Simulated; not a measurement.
# Dielectric response of LiF (110) films, part 5 of 5

Wanted: ε of rocksalt LiF (110) by finite fields on slabs, and the band edges against the vacuum where run.

Plane-wave DFT, PBE, built-in PAW (the session's first sound run).

So far. Step 26 (The bulk crystal): The gap is 9.07 eV. Step 27 (Band edges against the vacuum, levels PBE): The program warns that the averaged potential varies by 0.13 eV in the slab's middle, which these edges carry as an error.

**28. The bulk with HSE06, k-mesh 8×8×8**

This step: plane-wave DFT, HSE06, built-in PAW.

System of this step: rocksalt LiF. Symmetry: Fm-3m, No. 225, cubic system. Conventional cell: a = 4.030 Å, b = 4.030 Å, c = 4.030 Å, α = 90.00°, β = 90.00°, γ = 90.00°. Nearest to Li lie 6 F at 2.02 Å. Nearest to F lie 6 Li at 2.02 Å. Farther neighbours and most contacts between anions are not listed.

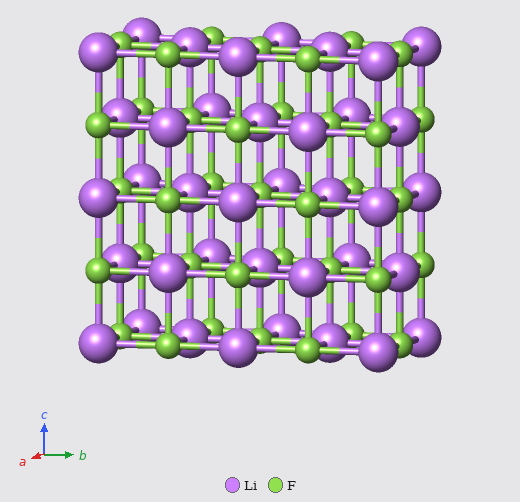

The cell of this step (lithium purple, fluorine green). 1×2×2 conventional cells are drawn. Some periodic images of atoms are drawn too.

A hybrid functional removes part of the gap error, and is affordable in the small bulk cell.

input.yaml reads:

```yaml
crystal:
  lattice:
    - [0.0, 2.015, 2.015]
    - [2.015, 0.0, 2.015]
    - [2.015, 2.015, 0.0]
  atoms:
    - { symbol: Li, position: [0.0, 0.0, 0.0] }
    - { symbol: F, position: [0.5, 0.5, 0.5] }
kpoints:
  mp_grid: { grid: [8, 8, 8] }
hamiltonian:
  xc: hse06
scf:
  occupations: { method: fixed }
  convergence: { dr2_threshold: 1.0e-08 }
output:
  eigenvalues: true
checkpoint:
  write: bulk-hse.run
  compress: false
  write_wavefunctions: false
```

Launch:

```bash
$ dft run input.yaml --threads 8 --pin off --max-ram 12288MiB --backend cpu --events-out ev --progress --plain --runs-dir out
```

Numbers of over 12 decimals in the logs are rounded to 6 here.

The program printed:

```text
[...]
davidson cushion auto → on  (no smearing: the cushion is to keep the highest requested band from converging to the state above it; pin scf.eigensolver.cushion to override)
Crystal: 2 atoms, lattice volume = 16.363 Å³
Basis set: ecut = 420 eV, 331 PW (Γ)
Bands: 9, of which v1, the nominal top of the filled ones, is band 5 counted from 1 (4 counted from 0)
Symmetry: 48 space group operations
[...]
k-points: 29 of 512
[...]
SCF iter   1: F=—  HF=-1016.167392 eV  |F-HF|=—  |Δ(HF+E_count)|=         —  Δρ=7.64e-4  dr2=4.57e-5  ethr=1.77e-3  ⟨swp⟩=2.0  Hψ=1946  notcnv=0
[...]
SCF iter   2: F=-1016.167531 eV  HF=-1016.167496 eV  |F-HF|=3.52e-5  |Δ(HF+E_count)|=   1.04e-4  Δρ=4.08e-4  dr2=8.28e-6  ethr=4.57e-7  ⟨swp⟩=3.9  Hψ=876  notcnv=0
SCF 1 stopped early in 2 iterations: F = -1016.167531 eV  dr2 = 8.28e-6
[...]
Exchange kernel: α = 0.2500, screened, ω = 0.2079 Å⁻¹, Wigner–Seitz truncation, v(0) = 1046.3205 eV·Å³, q-mesh 8×8×8, nearest image of the exchange supercell L = 22.80 Å, pair-density grid 12×12×12, without the augmentation charges, whose exchange is taken in its separable form by FFT convolution over the k-point mesh (sized by the pseudopotential files, 16×16×16 at the most), smooth part of the exact exchange by density-matrix convolution
Frozen-core exchange: fock
SCF iter   1: F=—  HF=-1016.118734 eV  |F-HF|=—  |Δ(HF+E_count)|=         —  Δρ=8.19e-3  dr2=1.07e-2  ethr=8.28e-7  ⟨swp⟩=5.2  Hψ=1245  notcnv=0
[...]
SCF iter   6: F=-1016.117905 eV  HF=-1016.117905 eV  |F-HF|=4.28e-8  |Δ(HF+E_count)|=   3.78e-6  Δρ=1.93e-5  dr2=2.00e-8  ethr=1.39e-10  ⟨swp⟩=4.0  Hψ=1668  notcnv=0
SCF 2 stopped early in 6 iterations: F = -1016.117905 eV  dr2 = 2.00e-8
[...]
hybrid outer 1: dexx = +2.555e-3 eV, tail = 3.83e-6 eV
[...]
Frozen-core exchange: fock
SCF iter   1: F=—  HF=-1016.118007 eV  |F-HF|=—  |Δ(HF+E_count)|=         —  Δρ=4.95e-5  dr2=1.92e-7  ethr=1.92e-7  ⟨swp⟩=3.0  Hψ=687  notcnv=0
[...]
SCF iter   2: F=-1016.118007 eV  HF=-1016.118007 eV  |F-HF|=1.09e-9  |Δ(HF+E_count)|=   2.14e-8  Δρ=8.71e-6  dr2=5.59e-9  ethr=2.76e-11  ⟨swp⟩=3.0  Hψ=1488  notcnv=0
SCF 3 converged in 2 iterations: F = -1016.118007 eV  dr2 = 5.59e-9
hybrid outer 2: dexx = +5.097e-8 eV, tail = 1.80e-8 eV, Δε = 1.15e-3 eV (about 8.95e-5 eV left of the loop's levels)
hybrid SCF converged: 2 outer / 8 inner (+2 warm-up), last move |dexx| = 5.10e-8 eV, tail = 1.80e-8 eV
[...]
Free energy (F): -1016.118007 eV
Frozen-core exchange: fock
[...]
Internal energy: -1016.118007 eV  (E = F + TS)
E sigma→0 (E₀):  -1016.118007 eV
Fermi energy:    -0.734115 eV
[...]
--- Band table (eV; the first three rows and the last of 29) ---
[...]
```

The job ended after 2.6 s (8 threads of Arm Neoverse N1, shared host; peak memory 0.78 GiB).

Numbers from this step:

- gap on the k-mesh: 11.38 eV

The gap is 11.38 eV.

**29. Band edges against the vacuum, levels HSE06**

This step: plane-wave DFT, PBE, built-in PAW; band edges against the vacuum, bulk levels by HSE06.

System of this step: LiF (110), 12 units. The cell holds 24 atoms: 12 Li and 12 F. Cell: a = 2.850 Å, b = 4.030 Å, c = 33.673 Å, α = 90.0°, β = 90.0°, γ = 90.0°. It derives from LiF (rocksalt LiF). Vacuum lies along c.

The same line-up with the hybrid's levels.

align.yaml reads:

```yaml
surface:
  bulk: { run: bulk.run, levels_from: { run: bulk-hse.run } }
  slab: { run: end12.run, axis: 3 }
  face: plus
  period: 1.42482
```

Launch:

```bash
$ dft align-bands align.yaml -- --threads 8 --pin off
```

The program printed:

```text
plus face
ionisation energy 9.533 eV
electron affinity -1.850 eV
  bulk: levels by hse06 on the potential of pbe; from 16.12 to 17.55 Å its average varies by 0.1309 eV and climbs by +0.0000; the bulk's density to 1.77 % (its layers are strained against the bulk's: take a thicker slab or side, or run the bulk at their strain)
  vacuum: slopes by 0.0001 eV/Å; line-up 7.0653 eV
  of the bulk's run: of the levels' run: its band edges are its mesh's, and a band can turn off it. A run with kpoints.band_path: { path: [VBM, CBM], npoints: 1 } finds the zone's; its band edges are of a coarser mesh than the slab's or the interface's, whose density can shift them: a run under levels_from is taken as it is
[...]
```

Wall time 0.12 s (8 threads).

This step gave:

* ionisation energy: 9.533 eV
* electron affinity: -1.850 eV

Check by hand: ionisation energy less affinity, 9.53 − (-1.85) = 11.38 eV, is the bulk gap at this level.

The program warns that the averaged potential varies by 0.13 eV in the slab's middle, which these edges carry as an error.

**30. A changed input**

This step: plane-wave DFT, PBE, built-in PAW, but for the change named below.

System of this step: LiF (110), 5 units. The cell holds 10 atoms: 5 Li and 5 F. Its edges and angles: a = 2.850 Å, b = 4.030 Å, c = 23.699 Å, α = 90.0°, β = 90.0°, γ = 90.0°. It derives from LiF (rocksalt LiF). Vacuum lies along c.

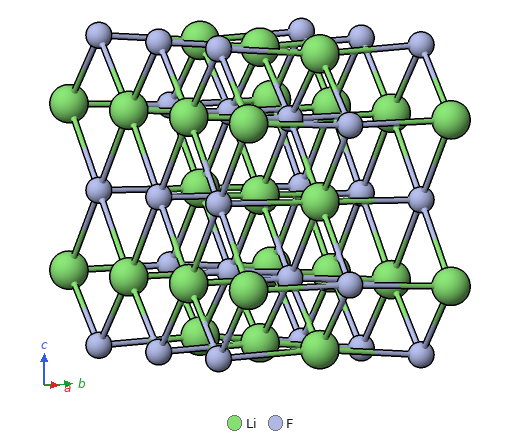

The cell of this step (lithium green, fluorine light blue). 3×1×1 cells are drawn. Some periodic images of atoms are drawn too.

A run with a changed input: it repeats the earlier run at 0.1 V/Å, 5 units with scf.mixing.preconditioner to none and hamiltonian.xc from pbe to lda.

input.yaml reads:

```yaml
crystal:
  lattice:
    - [2.84964033, 0.0, 0.0]
    - [0.0, 4.03, 0.0]
    - [0.0, 0.0, 23.6992806564]
  atoms:
    - { symbol: Li, position: [0.5, 0.5, 0.3852992913] }
    - { symbol: F, position: [0.5, 0.0, 0.3797772186] }
    - { symbol: Li, position: [0.0, 0.0, 0.4354315921] }
    - { symbol: F, position: [0.0, 0.5, 0.4379992862] }
    - { symbol: Li, position: [0.5, 0.5, 0.5] }
    - { symbol: F, position: [0.5, 0.0, 0.499999996] }
    - { symbol: Li, position: [0.0, 0.0, 0.5645684098] }
    - { symbol: F, position: [0.0, 0.5, 0.5620007112] }
    - { symbol: Li, position: [0.5, 0.5, 0.6147007103] }
    - { symbol: F, position: [0.5, 0.0, 0.6202227844] }
kpoints:
  mp_grid: { grid: [10, 6, 1] }
hamiltonian:
  xc: lda
scf:
  occupations: { method: fixed }
  convergence: { dr2_threshold: 1.0e-10 }
  mixing: { preconditioner: none }
efield:
  axis: 3
  dipole_correction: true
  ramp_position: 0.97
  ramp_width: 0.06
  amplitude: 0.1
output:
  write_potential: true
  write_density: true
  volumetric_format: npy
```

Launch:

```bash
$ dft run input.yaml --threads 8 --pin off --max-ram 12288MiB --backend cpu --events-out ev --progress --plain --runs-dir out
```

The program printed:

```text
[...]
Crystal: 10 atoms, lattice volume = 272.164 Å³
Basis set: ecut = 420 eV, 5335 PW (Γ)
Bands: 35, of which v1, the nominal top of the filled ones, is band 25 counted from 1 (24 counted from 0)
Symmetry: 4 space group operations
k-points: 24 of 60
[...]
SCF iter   1: F=—  HF=-4995.655805 eV  |F-HF|=—  |Δ(HF+E_count)|=         —  Δρ=5.72e-2  dr2=1.02e1  ethr=3.10e-3  p=0.054 e·Å  D=3.58e-2 V/Å  ΔV_dip=-0.85 eV  dr2_dipole=8.88e-4  V_vac-E_F(+/−)=15.62/14.32 eV  ⟨swp⟩=5.8  Hψ=3425  notcnv=0  defer=174
[...]
SCF iter  12: F=-4991.873085 eV  HF=-4991.873085 eV  |F-HF|=8.37e-11  |Δ(HF+E_count)|=  2.00e-11  Δρ=7.97e-8  dr2=8.31e-12  ethr=1.00e-12  p=0.026 e·Å  D=1.74e-2 V/Å  ΔV_dip=-0.41 eV  dr2_dipole=1.68e-15  V_vac-E_F(+/−)=8.20/6.46 eV  ⟨swp⟩=16.5  Hψ=4792  notcnv=0
SCF 1 converged in 12 iterations: F = -4991.873085 eV  dr2 = 8.31e-12
[...]
SCF converged after 12 iterations
[...]
Free energy (F): -4991.873085 eV
[...]
Internal energy: -4991.873085 eV  (E = F + TS)
E sigma→0 (E₀):  -4991.873085 eV
Fermi energy:    -4.696992 eV
Dipole field:    D = 0.017442 V/Å  (p = 0.026235 e·Å, saw-weighted, corrected)
Work function:   not extracted (applied field tilts the vacuum); planar V_es + V_field profile in the machine report
[...]
--- Band table (eV; the first three rows and the last of 24) ---
  k-point 0: bands = [... 21 lower, -5.4260, -5.3872, -4.9645, -4.6970, 1.1619, 1.6749, 2.3870, 3.4613, ... 6 higher]
  k-point 1: bands = [... 21 lower, -5.4499, -5.3708, -4.9741, -4.7061, 1.3971, 1.9084, 2.6420, 3.7098, ... 6 higher]
  k-point 2: bands = [... 21 lower, -5.5069, -5.3453, -4.9925, -4.7240, 2.0613, 2.5641, 3.3964, 4.4115, ... 6 higher]
  k-point 23: bands = [... 21 lower, -5.7393, -5.6786, -5.5180, -5.1553, 4.0750, 4.7390, 5.6085, 6.8603, ... 6 higher]
```

Run time: 6.8 s. Hardware: 8 threads; peak memory 0.76 GiB; 50 s of CPU time.

Numbers from this step:

```
gap on the k-mesh       : 5.859 eV
dipole along the normal : 0.02623 e·Å
```

| quantity | this run | earlier run | difference |
| --- | --- | --- | --- |
| dipole along the normal (e·Å) | 0.02623 | 0.02600 | 2.4e-4 |
| gap on the k-mesh (eV) | 5.859 | 5.653 | 0.21 |

What moves beyond 0.01 in its unit (for the dipole 0.5 % and 5e-5 e·Å): gap on the k-mesh (+0.206 eV) and dipole along the normal (+0.000236 e·Å).

**31. A changed input: scf.lower_state_search = "standard"**

This step: plane-wave DFT, PBE, built-in PAW.

Another changed input: it repeats the earlier run at 0.1 V/Å, 5 units with scf.lower_state_search to standard.

Changes to input.yaml since step 30:

```diff
@@ -19,3 +19,3 @@
 hamiltonian:
-  xc: lda
+  xc: pbe
 scf:
@@ -23,3 +23,3 @@
   convergence: { dr2_threshold: 1.0e-10 }
-  mixing: { preconditioner: none }
+  lower_state_search: standard
 efield:
```

The program printed:

```text
[...]
Crystal: 10 atoms, lattice volume = 272.164 Å³
Basis set: ecut = 420 eV, 5335 PW (Γ)
Bands: 35, of which v1, the nominal top of the filled ones, is band 25 counted from 1 (24 counted from 0)
Symmetry: 4 space group operations
k-points: 24 of 60
[...]
SCF iter   1: F=—  HF=-5084.016640 eV  |F-HF|=—  |Δ(HF+E_count)|=         —  Δρ=6.49e-2  dr2=1.21e1  ethr=3.10e-3  p=0.054 e·Å  D=3.58e-2 V/Å  ΔV_dip=-0.85 eV  dr2_dipole=8.89e-4  V_vac-E_F(+/−)=15.54/14.23 eV  ⟨swp⟩=5.5  Hψ=3384  notcnv=0  defer=181
[...]
SCF iter  12: F=-5079.766508 eV  HF=-5079.766508 eV  |F-HF|=1.46e-11  |Δ(HF+E_count)|=  8.82e-11  Δρ=9.11e-8  dr2=8.09e-12  ethr=1.00e-12  p=0.026 e·Å  D=1.73e-2 V/Å  ΔV_dip=-0.41 eV  dr2_dipole=4.96e-15  V_vac-E_F(+/−)=7.86/6.11 eV  ⟨swp⟩=15.9  Hψ=4752  notcnv=0
SCF 1 converged in 12 iterations: F = -5079.766508 eV  dr2 = 8.09e-12
[...]
SCF converged after 12 iterations
[...]
Free energy (F): -5079.766508 eV
[...]
Internal energy: -5079.766508 eV  (E = F + TS)
E sigma→0 (E₀):  -5079.766508 eV
Fermi energy:    -4.333982 eV
Dipole field:    D = 0.017286 V/Å  (p = 0.025999 e·Å, saw-weighted, corrected)
Work function:   not extracted (applied field tilts the vacuum); planar V_es + V_field profile in the machine report
[...]
--- Band table (eV; the first three rows and the last of 24) ---
  k-point 0: bands = [... 21 lower, -5.0627, -5.0238, -4.6061, -4.3340, 1.3193, 1.8730, 2.4369, 3.5329, ... 6 higher]
  k-point 1: bands = [... 21 lower, -5.0855, -5.0065, -4.6151, -4.3426, 1.5571, 2.1083, 2.6908, 3.7813, ... 6 higher]
  k-point 2: bands = [... 21 lower, -5.1395, -4.9796, -4.6325, -4.3595, 2.2364, 2.7741, 3.4400, 4.4915, ... 6 higher]
  k-point 23: bands = [... 21 lower, -5.3623, -5.2987, -5.1478, -4.7938, 4.7223, 5.3387, 6.3211, 7.2145, ... 6 higher]
```

Wall time 6.7 s (8 threads); peak memory 0.78 GiB; 50 s of CPU time.

This step gave:

| Property | Result |
| --- | --- |
| gap on the k-mesh | 5.653 eV |
| dipole along the normal | 0.02600 e·Å |

| quantity | this run | earlier run | difference |
| --- | --- | --- | --- |
| dipole along the normal (e·Å) | 0.02600 | 0.02600 | 0 |
| gap on the k-mesh (eV) | 5.653 | 5.653 | 0 |

Nothing in the table moves by 0.01 in its unit (for the dipole 0.5 % and 5e-5 e·Å).

**32. Summary of results**

```json
{"electronic ε from the thickness series": "2.05", "static ε from the thickness series": "9.77", "local electronic ε, middle of 12 units": "2.06", "ionisation energy, levels by PBE": "7.81 eV", "electron affinity, levels by PBE": "-1.26 eV", "ionisation energy, levels by HSE06": "9.53 eV", "electron affinity, levels by HSE06": "-1.85 eV"}
```

**Reading.** The films give an electronic ε of 2.05 and a static ε of 9.77. The slope of the series and the field inside the thickest film give 2.05 and 2.06, in agreement. Ions raise ε from 2.05 to 9.77. The static value rests on two thicknesses alone. HSE06 levels deepen the valence edge by 1.72 eV on the same PBE surface dipole. The bulk conduction edge lies above the vacuum level: a negative electron affinity. The alignment warns that the averaged potential still varies by 0.13 eV in the slab's middle, which the band edges carry as an error. The in-plane lattice constants are held at typed bulk values. Semilocal functionals tend to overestimate the electronic ε a little.

[Logs are printed without paths, hosts, clocks, repeated set-up lines and the standing remarks that a program may print on its own settings, such as how far it seeks lower states.]

[Hosts, paths, dates, database ids (printed as entryN), source tags and the programs' standing remarks are cut or masked in the printed files.]

[Maps of the electrostatic potential energy from the program leave out the sawtooth potential of an applied field or a dipole correction, so their vacuum need not be flat; planar profiles and work functions include it.]
